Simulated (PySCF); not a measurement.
# C₆H₅F: runs on many settings, part 2 of 2

PySCF 2.14.0. Atoms count from 0.

### 4 Excited states and response: HSE06/def2-SVPD

What the job is given:

```
{"job": {"kind": "uv", "xc": "HSE06", "basis": "def2-SVPD", "nstates": 12, "ntriplets": 2, "tda": true}, "charge": 0, "multiplicity": 1}
C      1.624207    -0.151393     1.040538
C      0.490922    -0.402400     0.411417
C     -0.392447    -1.559958     0.185678
C     -1.262995    -0.834827    -0.550917
C     -0.475476     0.396611    -0.404547
C     -0.590908     1.645712    -0.819466
F      0.320355     2.589225    -0.517353
H      2.152104    -0.921228     1.577528
H      2.058707     0.833136     1.037135
H     -0.342620    -2.584999     0.498945
H     -2.183400    -1.046241    -1.060620
H     -1.397252     2.035675    -1.424366
```

Method: TDA HSE06/def2-SVPD, vertical, gas phase, core orbitals frozen in the response.

Log:

```text
coarse grid: 10704 points
cycle   1  E = -330.7076023559  dE =  1.114e+00  |g| = 4.466e-01  |ddm| = 8.553e+00
cycle   2  E = -330.6655477623  dE =  4.205e-02  |g| = 6.251e-01  |ddm| = 2.203e+00
cycle   3  E = -330.7501201761  dE = -8.457e-02  |g| = 1.145e-01  |ddm| = 9.987e-01
cycle   4  E = -330.7531114685  dE = -2.991e-03  |g| = 5.241e-02  |ddm| = 2.987e-01
cycle   5  E = -330.7537739590  dE = -6.625e-04  |g| = 1.582e-02  |ddm| = 1.092e-01
cycle   6  E = -330.7538331437  dE = -5.918e-05  |g| = 4.861e-03  |ddm| = 3.567e-02
cycle   7  E = -330.7538375732  dE = -4.430e-06  |g| = 2.598e-03  |ddm| = 1.228e-02
final grid: 105712 points
cycle   8  E = -330.8054388886  dE = -7.639e-06  |g| = 1.133e-02  |ddm| = 2.017e-01
cycle   9  E = -330.8053465515  dE =  9.234e-05  |g| = 2.276e-02  |ddm| = 5.142e-02
cycle  10  E = -330.8054651778  dE = -1.186e-04  |g| = 2.684e-03  |ddm| = 3.615e-02
cycle  11  E = -330.8054670404  dE = -1.863e-06  |g| = 3.641e-04  |ddm| = 4.020e-03
cycle  12  E = -330.8054670891  dE = -4.871e-08  |g| = 1.103e-04  |ddm| = 8.591e-04
cycle  13  E = -330.8054670912  dE = -2.017e-09  |g| = 7.353e-05  |ddm| = 3.243e-04
cycle  14  E = -330.8054670926  dE = -1.473e-09  |g| = 9.367e-06  |ddm| = 1.407e-04
cycle  15  E = -330.8054670927  dE = -1.614e-11  |g| = 4.209e-06  |ddm| = 2.385e-05
converged SCF energy = -330.8054670927

Static polarisability (au): isotropic 73.838, principal 43.144 84.885 93.484

Singlet excitations
state   eV       nm        f      main configurations
  1   4.8142    257.5   0.01978   H->L 0.48, H-1->L 0.25, H->L+1 0.24
  2   5.1942    238.7   0.05103   H-1->L 0.33, H->L 0.31, H-1->L+1 0.21
  3   6.5492    189.3   0.00509   H->L+2 0.94
  4   6.7078    184.8   0.66071   H->L+1 0.56, H-1->L 0.24
  5   6.8112    182.0   0.01021   H->L+3 0.83, H->L+4 0.09
  6   6.8595    180.7   0.83572   H-1->L+1 0.69, H-1->L 0.13, H->L 0.10
  7   6.9653    178.0   0.00071   H->L+4 0.49, H-1->L+2 0.27, H->L+3 0.14
  8   6.9954    177.2   0.00021   H-2->L 0.91
  9   7.1582    173.2   0.00836   H-1->L+2 0.57, H->L+4 0.34
 10   7.4965    165.4   0.00789   H-1->L+3 0.80, H->L+5 0.09
 11   7.5776    163.6   0.02247   H-1->L+4 0.71, H-3->L 0.20
 12   7.5947    163.3   0.00033   H-3->L 0.68, H-2->L+1 0.18, H-1->L+4 0.09

Triplet excitations (Tamm-Dancoff, eV): 3.0072 3.6887
```

It took 69 s on 1 thread of Intel Xeon Platinum 8488C, shared host; peak memory 0.99 GiB.

The orbitals next to the gap, with their largest atomic shares:

| orbital | eV | atoms |
| --- | --- | --- |
| HOMO−3 | -10.07 | C3 25 %, C4 20 %, C1 16 % |
| HOMO−2 | -9.29 | C1 19 %, C0 15 %, C4 15 % |
| HOMO−1 | -6.91 | C0 28 %, C1 24 %, C4 15 % |
| HOMO | -6.37 | C2 22 %, C3 18 %, C5 17 % |
| LUMO | -1.45 | C3 30 %, C2 26 %, C0 12 % |
| LUMO+1 | -0.72 | C5 20 %, C4 16 %, C0 16 % |
| LUMO+2 | 0.65 | C5 24 %, C0 15 %, F6 9 % |

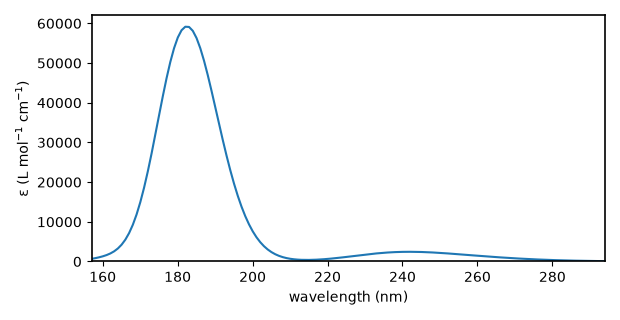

Absorption spectrum: each of the 12 states is a Gaussian band of 0.4 eV half-width at 1/e. Beyond the last state computed it falls off for lack of states.

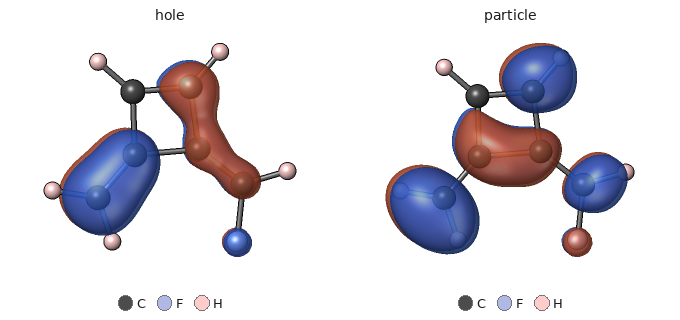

Leading natural transition orbitals of singlet state 6: the electron leaves the hole (left) for the particle orbital (right).

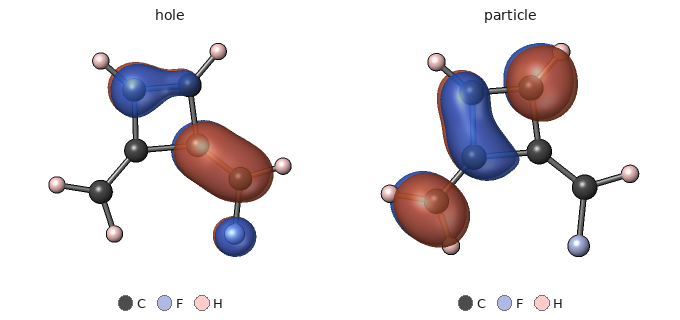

Leading natural transition orbitals of singlet state 1: the electron leaves the hole (left) for the particle orbital (right).

Further results of this job:

| property | computed |
| --- | --- |
| dipole moment (D) | 1.89 |
| polarisability (Å³) | 10.94 |
| HOMO–LUMO gap (eV) | 4.92 |
| −ε(HOMO) (eV) | 6.37 |

Orbitals, density, ELF and potential are computed afterwards from the orbital file.

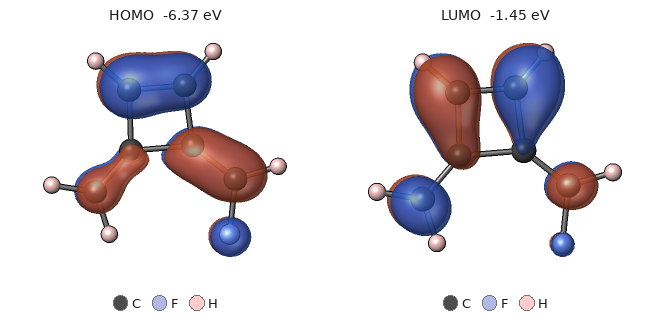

Frontier orbitals at HSE06/def2-SVPD; each surface holds 70 % of the orbital's density, blue and red mark the sign.

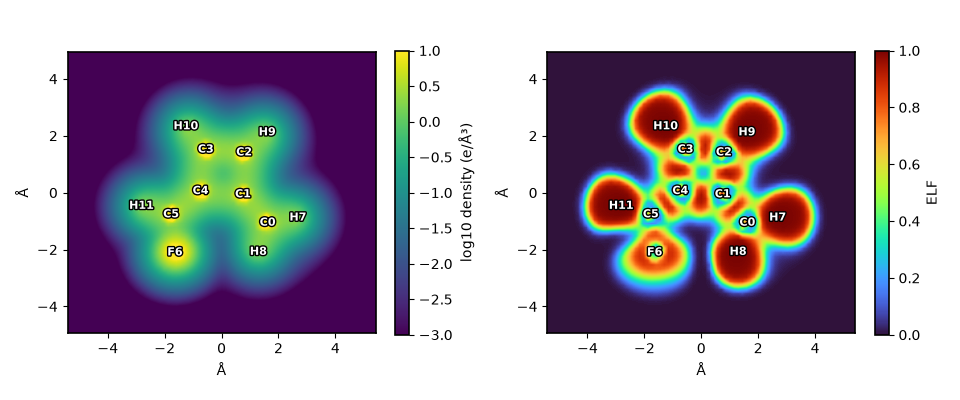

Density (left) and ELF (right) in a plane through or near 12 of the atoms.

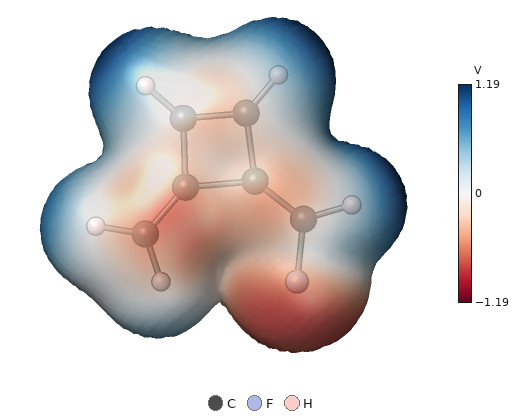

Electrostatic potential on the surface of density 0.002 e/bohr³; red is low, blue high. It runs from -0.81 V near F6 to 1.19 V near H10.

### 5 Ultraviolet spectrum: PBE0/pcSseg-1

Settings changed since step 4:

```diff
@@ -1,2 +1,2 @@
-{"job": {"kind": "uv", "xc": "HSE06", "basis": "def2-SVPD", "nstates": 12, "ntriplets": 2, "tda": true}, "charge": 0, "multiplicity": 1}
+{"job": {"kind": "uv", "xc": "PBE0", "basis": "pcSseg-1", "nstates": 12, "ntriplets": 5, "tda": false, "scf": {"damp": 0.1}}, "charge": 0, "multiplicity": 1}
 C      1.624207    -0.151393     1.040538
```

Method: TDDFT PBE0/pcSseg-1, vertical, gas phase, core orbitals frozen in the response.

Log:

```text
damping 0.10 in the first 6 cycles
final grid: 105712 points
cycle   1  E = -330.9193871559  dE =  1.222e+00  |g| = 4.748e-01  |ddm| = 3.503e+00
cycle   2  E = -330.9127605888  dE =  6.627e-03  |g| = 5.272e-01  |ddm| = 9.103e-01
cycle   3  E = -330.8746202696  dE =  3.814e-02  |g| = 6.677e-01  |ddm| = 9.490e-01
cycle   4  E = -330.7800658124  dE =  9.455e-02  |g| = 9.316e-01  |ddm| = 1.278e+00
cycle   5  E = -330.5794311273  dE =  2.006e-01  |g| = 1.271e+00  |ddm| = 1.790e+00
cycle   6  E = -329.7657718316  dE =  8.137e-01  |g| = 2.262e+00  |ddm| = 3.136e+00
cycle   7  E = -324.8835968258  dE =  4.882e+00  |g| = 3.933e+00  |ddm| = 5.277e+00
cycle   8  E = -330.7455538169  dE = -5.862e+00  |g| = 8.451e-01  |ddm| = 4.413e+00
cycle   9  E = -330.9091862008  dE = -1.636e-01  |g| = 5.135e-01  |ddm| = 1.356e+00
cycle  10  E = -330.9507322764  dE = -4.155e-02  |g| = 2.545e-01  |ddm| = 6.726e-01
cycle  11  E = -330.9655891262  dE = -1.486e-02  |g| = 7.451e-02  |ddm| = 2.576e-01
cycle  12  E = -330.9668960075  dE = -1.307e-03  |g| = 2.088e-02  |ddm| = 7.076e-02
cycle  13  E = -330.9670031723  dE = -1.072e-04  |g| = 6.415e-03  |ddm| = 2.386e-02
cycle  14  E = -330.9670119838  dE = -8.812e-06  |g| = 1.941e-03  |ddm| = 5.561e-03
cycle  15  E = -330.9670127346  dE = -7.508e-07  |g| = 8.888e-04  |ddm| = 2.489e-03
cycle  16  E = -330.9670129519  dE = -2.173e-07  |g| = 2.214e-04  |ddm| = 1.085e-03
cycle  17  E = -330.9670129623  dE = -1.042e-08  |g| = 6.021e-05  |ddm| = 1.768e-04
cycle  18  E = -330.9670129632  dE = -8.951e-10  |g| = 1.847e-05  |ddm| = 8.739e-05
converged SCF energy = -330.9670129632

Static polarisability (au): isotropic 64.830, principal 27.180 78.470 88.839

Singlet excitations
state   eV       nm        f      main configurations
  1   4.7787    259.5   0.03862   H->L 0.70, H->L+1 0.14, H-1->L 0.13
  2   5.1687    239.9   0.05031   H-1->L 0.50, H->L+1 0.18, H->L 0.18
  3   6.4155    193.3   0.47460   H->L+1 0.63, H-1->L 0.22
  4   6.5787    188.5   0.53714   H-1->L+1 0.77, H-1->L 0.13
  5   7.0463    176.0   0.00005   H-2->L 0.98
  6   7.2966    169.9   0.00781   H->L+2 0.71, H->L+3 0.13
  7   7.6185    162.7   0.00017   H->L+3 0.49, H-3->L 0.25, H->L+2 0.18
  8   7.6475    162.1   0.00039   H-3->L 0.71, H->L+3 0.19
  9   7.7365    160.3   0.00013   H-2->L+1 0.78
 10   7.8107    158.7   0.00052   H->L+4 0.78, H-2->L+1 0.11
 11   7.9578    155.8   0.01237   H-1->L+2 0.68
 12   8.2822    149.7   0.00002   H-4->L 0.70, H-6->L 0.18

Triplet excitations (Tamm-Dancoff, eV): 3.0236 3.7244 4.4968 4.9753 6.7247
```

It took 45 s on 1 thread of Intel Xeon Platinum 8488C, shared host.

In short: HOMO -6.72 eV, LUMO -1.02 eV; lowest singlet 4.78 eV.

### 6 Run by run: electronic excitations

Excitations and ground-state properties, with basis size and wall time:

| run | lowest singlet (eV) | brightest (eV) | f | gap (eV) | α (Å³) | μ (D) | functions | time |
| --- | --- | --- | --- | --- | --- | --- | --- | --- |
| HSE06/def2-SVPD | 4.81 | 6.86 | 0.836 | 4.92 | 10.94 | 1.89 | 183 | 69 s |
| PBE0/pcSseg-1 | 4.78 | 6.58 | 0.537 | 5.70 | 9.61 | 1.81 | 144 | 45 s |

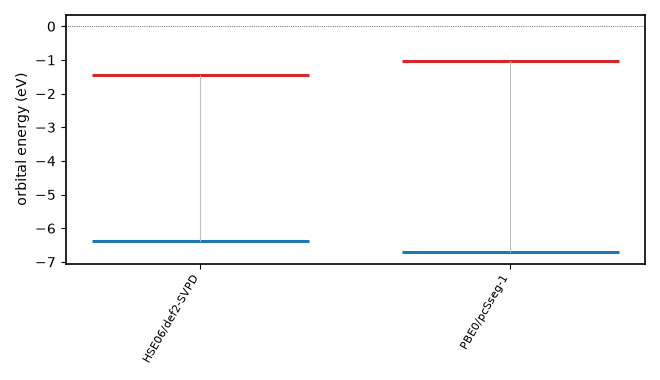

HOMO (blue) and LUMO (red) run by run.

### 7 What came out

What follows sums up all 2 parts.

| quantity | value |
| --- | --- |
| largest coupling of the table (PBE0/cc-pVDZ) | 1J(C,F) C5–F6, -246.8 Hz |
| 13C shifts against TMS (PBE0/pcSseg-1) | 151.4, 149.8, 148.2, 145.5, 132.7, 107.0 ppm |
| 1H shifts against TMS (PBE0/pcSseg-1) | 6.94, 6.82, 6.81, 5.40, 5.21 ppm |
| 19F shifts against CFCl3 (PBE0/pcSseg-1) | -146.5 ppm |
| lowest singlet (HSE06/def2-SVPD) | 4.81 eV (258 nm), f = 0.020 |
| brightest single state of those computed | state 6, 6.86 eV, f = 0.836 |
| lowest triplet | 3.01 eV |
| potential on the surface of density 0.002 e/bohr³, 1st and 99th percentile | -0.81 V and 1.19 V |
| range of the lowest singlet | 4.78 to 4.81 eV |

**Reading.** Single values in the summary come from the first sound run of each kind (PBE0/cc-pVDZ; PBE0/pcSseg-1; HSE06/def2-SVPD), which need not be the best level. In the run at PBE0/cc-pVDZ, the largest coupling of the table is C5–F6, -246.8 Hz, of which the Fermi-contact term gives -239.0 Hz. At PBE0/pcSseg-1: The largest span, 219 ppm, is at C3, where the paramagnetic term is -211 ppm. The lowest singlet, at 4.81 eV, is HOMO→LUMO 0.48, HOMO−1→LUMO 0.25 and is weak; of the 12 states computed, the strongest absorption comes from state 6 at 6.86 eV. The lowest triplet lies 1.81 eV below the lowest singlet. At HSE06/def2-SVPD, states above −ε(HOMO) (6.37 eV) lie where TDDFT describes them poorly and they hang on the basis; the brightest is among them. By nearest atom (HSE06/def2-SVPD), the HOMO sits on C2, C5 about 21 % each; C3, C4 about 16 % each and the LUMO on C2, C3 about 25 % each; C0 10 %. The lowest singlet runs from 4.78 eV (PBE0/pcSseg-1) to 4.81 eV (HSE06/def2-SVPD), while the orbital gap spans 4.92 to 5.70 eV. Some runs use the Tamm-Dancoff approximation and others full TDDFT, which shifts states apart from functional and basis. The lowest state need not be the same one in every run. Couplings from bases without tight functions are rough.
